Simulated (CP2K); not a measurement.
# CH3Al (SMILES C[Al]) at BLYP-D3(BJ)/DZVP-MOLOPT-SR-GTH (core potential)

Aim: the vertical singlet–triplet gap of CH3Al at BLYP-D3(BJ)/DZVP-MOLOPT-SR-GTH (core potential), from 2 runs. 

The calculation is run with CP2K 2026.2.

5 further runs of the same task are left out: 4 that didn't finish, 1 set aside as unsound or not needed.

## Step 1: Starting point

CH3Al has 5 atoms, charge 0, and is taken as a singlet. As SMILES, `C[Al]`. Geometry: relaxed at PBE0-D4/def2-TZVP.

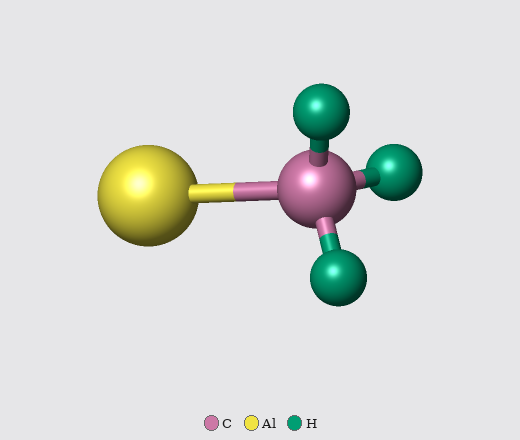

Viewed from a chosen angle; carbon pink, aluminium yellow, hydrogen teal.

## Step 2: The energy at BLYP-D3(BJ)/DZVP-MOLOPT-SR-GTH (core potential)

The input, qs.inp:

```
&GLOBAL
 PROJECT_NAME qs
 RUN_TYPE ENERGY
 PRINT_LEVEL MEDIUM
&END GLOBAL

&FORCE_EVAL
 METHOD QS
 &DFT
  BASIS_SET_FILE_NAME BASIS_MOLOPT
  POTENTIAL_FILE_NAME GTH_POTENTIALS
  &QS
   METHOD GPW
   EPS_DEFAULT 1.0E-10
  &END QS
  &MGRID
   CUTOFF 400
   REL_CUTOFF 50
   NGRIDS 4
  &END MGRID
  &POISSON
   PERIODIC NONE
   POISSON_SOLVER MULTIPOLE
  &END POISSON
  &SCF
   SCF_GUESS ATOMIC
   EPS_SCF 1.0E-06
   MAX_SCF 80
   ADDED_MOS 3
   &DIAGONALIZATION
    ALGORITHM STANDARD
   &END DIAGONALIZATION
   &MIXING
    METHOD BROYDEN_MIXING
    ALPHA 0.3
    NBUFFER 4
   &END MIXING
  &END SCF
  &XC
   &XC_FUNCTIONAL BLYP
   &END XC_FUNCTIONAL
   &VDW_POTENTIAL
    POTENTIAL_TYPE PAIR_POTENTIAL
    &PAIR_POTENTIAL
     TYPE DFTD3(BJ)
     PARAMETER_FILE_NAME dftd3.dat
     REFERENCE_FUNCTIONAL BLYP
     R_CUTOFF 15
    &END PAIR_POTENTIAL
   &END VDW_POTENTIAL
  &END XC
  &PRINT
   &MOMENTS
    PERIODIC F
    REFERENCE COM
    MAX_MOMENT 1
   &END MOMENTS
   &MO ON
    ENERGIES T
    OCCUPATION_NUMBERS T
    NDIGITS 6
    &EACH
     QS_SCF 0
    &END EACH
    ADD_LAST NUMERIC
   &END MO
   &HIRSHFELD OFF
   &END HIRSHFELD
  &END PRINT
 &END DFT
 &SUBSYS
  &CELL
   ABC 9.6 8.8 8.8
   PERIODIC NONE
  &END CELL
  &COORD
   C     -0.131220    -0.057510     0.054000
   Al     1.572690     0.689240    -0.647230
   H     -0.230740    -1.127460    -0.171770
   H     -0.205100     0.049890     1.144270
   H     -1.005630     0.445840    -0.379270
  &END COORD
  &TOPOLOGY
   &CENTER_COORDINATES
   &END CENTER_COORDINATES
  &END TOPOLOGY
  &KIND C
   BASIS_SET DZVP-MOLOPT-SR-GTH-q4
   POTENTIAL GTH-BLYP-q4
  &END KIND
  &KIND Al
   BASIS_SET DZVP-MOLOPT-SR-GTH-q3
   POTENTIAL GTH-BLYP-q3
  &END KIND
  &KIND H
   BASIS_SET DZVP-MOLOPT-SR-GTH-q1
   POTENTIAL GTH-BLYP-q1
  &END KIND
 &END SUBSYS
&END FORCE_EVAL
```

Run with:

```bash
$ OMP_NUM_THREADS=1 cp2k.psmp qs.inp > qs.out
```

What it wrote:

```text
CP2K| version string:                                       CP2K version 2026.2
[...]
 GLOBAL| Method name                                                        CP2K
[...]
 GLOBAL| Run type                                                         ENERGY
[...]
 DFT| Spin restricted Kohn-Sham (RKS) calculation                            RKS
 DFT| Multiplicity                                                             1
[...]
 DFT| Charge                                                                   0
[...]
 FUNCTIONAL| BECKE88:
 FUNCTIONAL| LYP:
[...]
 QS| Method:                                                                 GPW
[...]
 QS| Density cutoff [a.u.]:                                                200.0
[...]
 QS| Relative density cutoff [a.u.]:                                        25.0
[...]
                             - Atoms:                                          5
[...]
                             - Spherical basis functions:                     41
[...]
 Number of electrons:                                                         10
[...]
     1 NoMix/Diag. 0.30E+00    1.2     0.81264475        -8.9261807160 -8.93E+00
[...]
    18 Broy./Diag. 0.30E+00    1.7     0.00000023        -9.4288354181  1.00E-06
  *** SCF run converged in    18 steps ***
[...]
  Overlap energy of the core charge distribution:               0.00000073667286
  Self energy of the core charge distribution:                -23.22430676982309
  Core Hamiltonian energy:                                      6.82296444237251
  Hartree energy:                                              10.45657037657292
  Exchange-correlation energy:                                 -3.47786167822079
  Dispersion energy:                                           -0.00620252568464
  Total energy:                                                -9.42883541811022
[...]
                     Mulliken Population Analysis
 #  Atom  Element  Kind  Atomic population                           Net charge
       1     C        1          4.420732                             -0.420732
       2     Al       2          2.738935                              0.261065
       3     H        3          0.946976                              0.053024
       4     H        3          0.947016                              0.052984
       5     H        3          0.946340                              0.053660
 # Total charge                             10.000000                 -0.000000
[...]
  Dipole moment [Debye]
    X= -0.4532593E+00 Y= -0.2079838E+00 Z=  0.1956771E+00  Total=      0.5357152
 ENERGY| Total FORCE_EVAL ( QS ) energy [hartree]             -9.428835418110221
[...]
```

It took 32 s on 1 thread of Intel Xeon at 2.70GHz, shared host; peak memory 0.96 GiB.

## Step 3: The triplet

The input, gas.inp:

```
&GLOBAL
  PROJECT gas
  RUN_TYPE ENERGY
  PRINT_LEVEL MEDIUM
&END GLOBAL

&FORCE_EVAL
  METHOD QS
  &DFT
    BASIS_SET_FILE_NAME BASIS_MOLOPT
    POTENTIAL_FILE_NAME GTH_POTENTIALS
    MULTIPLICITY 3
    UKS T
    &QS
      METHOD GPW
      EPS_DEFAULT 1.0E-10
    &END QS
    ! real-space grids
    &MGRID
      CUTOFF 400
      REL_CUTOFF 50
      NGRIDS 4
    &END MGRID
    &POISSON
      PERIODIC NONE
      POISSON_SOLVER MULTIPOLE
    &END POISSON
    &SCF
      SCF_GUESS ATOMIC
      EPS_SCF 1.0E-05
      MAX_SCF 40
      &OT
        MINIMIZER CG
        PRECONDITIONER FULL_ALL
      &END OT
      &OUTER_SCF
        EPS_SCF 1.0E-05
        MAX_SCF 5
      &END OUTER_SCF
    &END SCF
    ! functional
    &XC
      &XC_FUNCTIONAL BLYP
      &END XC_FUNCTIONAL
      &VDW_POTENTIAL
        POTENTIAL_TYPE PAIR_POTENTIAL
        &PAIR_POTENTIAL
          TYPE DFTD3(BJ)
          PARAMETER_FILE_NAME dftd3.dat
          REFERENCE_FUNCTIONAL BLYP
          R_CUTOFF 15
        &END PAIR_POTENTIAL
      &END VDW_POTENTIAL
    &END XC
    ! extra output
    &PRINT
      &MOMENTS
        PERIODIC F
        REFERENCE COM
        MAX_MOMENT 1
      &END MOMENTS
      &MO_CUBES
        NLUMO 2
        NHOMO -1
        WRITE_CUBE F
      &END MO_CUBES
      &HIRSHFELD OFF
      &END HIRSHFELD
    &END PRINT
  &END DFT
  &SUBSYS
    ! box in angstrom
    &CELL
      ABC 9.6 8.8 8.8
      PERIODIC NONE
    &END CELL
    &COORD
      SCALED T
      C    0.45679688   0.51836364   0.47789545
      Al   0.63428750   0.60322159   0.39821023
      H    0.44643021   0.39677841   0.45223977
      H    0.44910104   0.53056818   0.60178977
      H    0.36571250   0.57556250   0.42866023
    &END COORD
    &KIND C
      BASIS_SET DZVP-MOLOPT-SR-GTH-q4
      POTENTIAL GTH-BLYP-q4
    &END KIND
    &KIND Al
      BASIS_SET DZVP-MOLOPT-SR-GTH-q3
      POTENTIAL GTH-BLYP-q3
    &END KIND
    &KIND H
      BASIS_SET DZVP-MOLOPT-SR-GTH-q1
      POTENTIAL GTH-BLYP-q1
    &END KIND
  &END SUBSYS
&END FORCE_EVAL
```

Run with:

```bash
$ OMP_NUM_THREADS=1 cp2k.psmp -i gas.inp > gas.out 2>&1
```

What it wrote:

```text
CP2K| version string:                                       CP2K version 2026.2
[...]
 GLOBAL| Method name                                                        CP2K
[...]
 GLOBAL| Run type                                                         ENERGY
[...]
 DFT| Spin unrestricted (spin-polarized) Kohn-Sham calculation               UKS
 DFT| Multiplicity                                                             3
[...]
 DFT| Charge                                                                   0
[...]
 FUNCTIONAL| BECKE88:
 FUNCTIONAL| LYP:
[...]
 QS| Method:                                                                 GPW
[...]
 QS| Density cutoff [a.u.]:                                                200.0
[...]
 QS| Relative density cutoff [a.u.]:                                        25.0
[...]
                             - Atoms:                                          5
[...]
                             - Spherical basis functions:                     41
[...]
 Number of electrons:                                                          6
[...]
     1 OT CG       0.15E+00    2.4     0.11290148        -8.5307174701 -8.53E+00
[...]
     8 OT CG       0.37E+00    2.6     0.00000317        -9.3551075500 -1.01E-08
  *** SCF run converged in     8 steps ***
[...]
  Overlap energy of the core charge distribution:               0.00000073667262
  Self energy of the core charge distribution:                -23.22430676982309
  Core Hamiltonian energy:                                      6.80777604759499
  Hartree energy:                                              10.53738096832637
  Exchange-correlation energy:                                 -3.46975600707595
  Dispersion energy:                                           -0.00620252569666
  Total energy:                                                -9.35510755000172
[...]
                     Mulliken Population Analysis
 #  Atom  Element  Kind  Atomic population (alpha,beta) Net charge  Spin moment
       1     C        1         2.296511     2.043071    -0.339583     0.253440
       2     Al       2         2.291571     0.564478     0.143951     1.727092
       3     H        3         0.472626     0.461257     0.066117     0.011369
       4     H        3         0.471863     0.462276     0.065862     0.009587
       5     H        3         0.467429     0.468918     0.063653    -0.001489
 # Total charge and spin        6.000000     4.000000     0.000000     2.000000
[...]
  Dipole moment [Debye]
    X= -0.3025415E+00 Y= -0.1734189E+00 Z=  0.1552486E+00  Total=      0.3817166
[...]
 HOMO - LUMO gap [eV] :    4.174333
 ENERGY| Total FORCE_EVAL ( QS ) energy [hartree]             -9.355107550001717
[...]
```

It took 3.5 min on 1 thread of Intel Xeon at 2.70GHz, shared host; peak memory 0.85 GiB.

## Step 4: Results

At BLYP-D3(BJ)/DZVP-MOLOPT-SR-GTH (core potential):

```
                                        quantity          value
                           singlet: total energy    -9.42884 Eh
                          singlet: dipole moment         0.54 D
                            singlet: HOMO energy       -4.25 eV
                            singlet: LUMO energy       -1.59 eV
                          singlet: HOMO–LUMO gap        2.65 eV
                      singlet: dispersion energy  -16.28 kJ/mol
                           triplet: total energy    -9.35511 Eh
                          triplet: dipole moment         0.38 D
     triplet: HOMO energy (highest over α and β)       -2.36 eV
                      triplet: dispersion energy  -16.28 kJ/mol
                                   triplet: ⟨S²⟩          2.003
vertical energy of the triplet above the singlet       2.006 eV
```

At this shape the triplet lies 2.01 eV (194 kJ/mol) above the singlet.
